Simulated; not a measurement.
# B on W(100): the work function

The potential energy of an electron, averaged over planes parallel to the surface, for a clean slab of W(100) and one with B on its upper face (PBE). Zero is each slab's Fermi level.

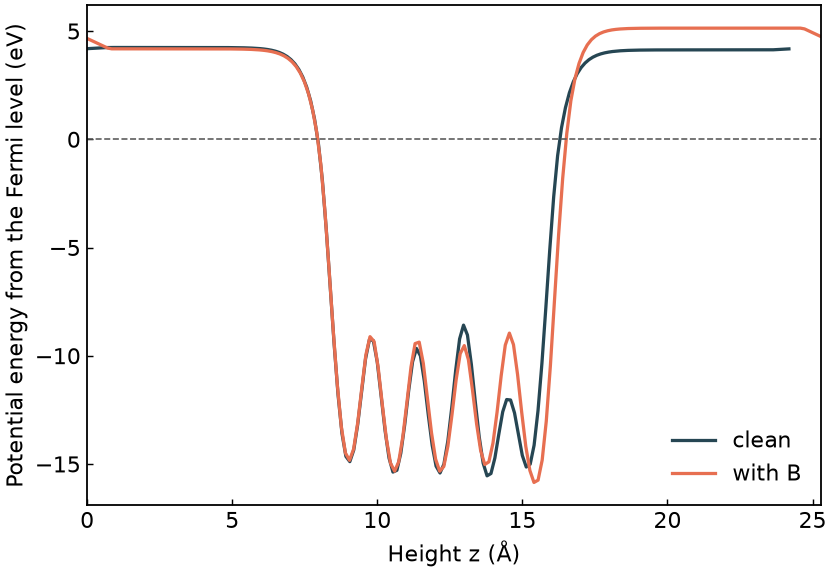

There is one B atom to 20.0 Å² of surface. B raises the work function of the covered face from 4.14 to 5.14 eV; the bare lower face of the same slab stays at 4.19 eV. A rise means that the layer carries a dipole with its negative end outwards, of 0.11 e Å for each adsorbate. The slopes at the cell's edges are the counter-step of the dipole correction.

Unless a measurement is named, the values are calculated.

Wall times of the underlying runs (PBE, cutoff 420 eV), all on 4 threads of Arm Neoverse V2, shared host:

| run | formula | atoms | k-mesh | wall time |
| --- | --- | --- | --- | --- |
| relaxation of atoms | W | 5 | 12×12×1 | 25 s |
| relaxation of atoms and DOS | BW10 | 22 | 6×6×1 | 5.2 min |
